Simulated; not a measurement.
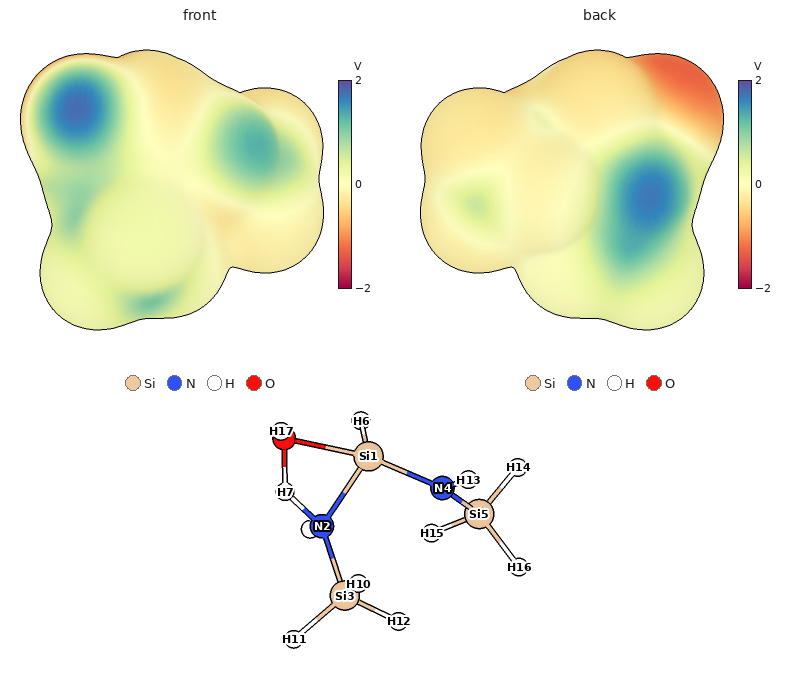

The picture shows: H11N2OSi3 (doublet). The electrostatic potential painted on the density surface at 0.001 e/bohr³, seen from the front and from behind; red is negative and blue positive. The bare structure is drawn below in the same view.

A transition-state structure; geometry: PBE0-D4/def2-TZVP.

Computed with UKS PBE0-D4/def2-TZVPP.

```xyz
17

Si    0.8300    0.2637    1.0793
N     0.7325   -1.0469   -0.2745
Si    0.3473   -0.5265   -1.9083
N    -0.5292    1.2970    0.6025
Si   -2.2042    0.8946    0.6917
H     0.3726   -0.4992    2.2726
H     1.9357   -1.1129    0.1175
O     2.6041   -0.6559    1.0490
H     0.2240   -1.8746    0.0204
H     1.1953    0.6550   -2.1938
H     0.6859   -1.6294   -2.8459
H    -1.0880   -0.1909   -2.0665
H    -0.3013    2.2754    0.5063
H    -2.8612    1.3076    1.9648
H    -2.3004   -0.5877    0.5909
H    -2.9773    1.5062   -0.4250
H     3.3342   -0.0754    0.8188
```

Q: Where is the surface potential most negative and most positive?

A: The most negative region (about −1.2 V, or −28 kcal/mol for a unit charge) lies over O8, the most positive (about +1.7 V, or +39 kcal/mol for a unit charge) over H9 and H17. O8 is a likely acceptor of a hydrogen bond.

The PBE0-D4/def2-TZVPP run behind this (17 atoms in its input) took 3.6 s of wall time on one NVIDIA H100 GPU, with 4 threads of AMD EPYC 7R13. Launch command: `dft run in.yaml --threads 4 --pin off --events-out ev --progress --plain --max-ram 63488MiB --backend cuda --devices 0, --max-vram 37GiB`. The host and GPU were shared, and the program was a development build.
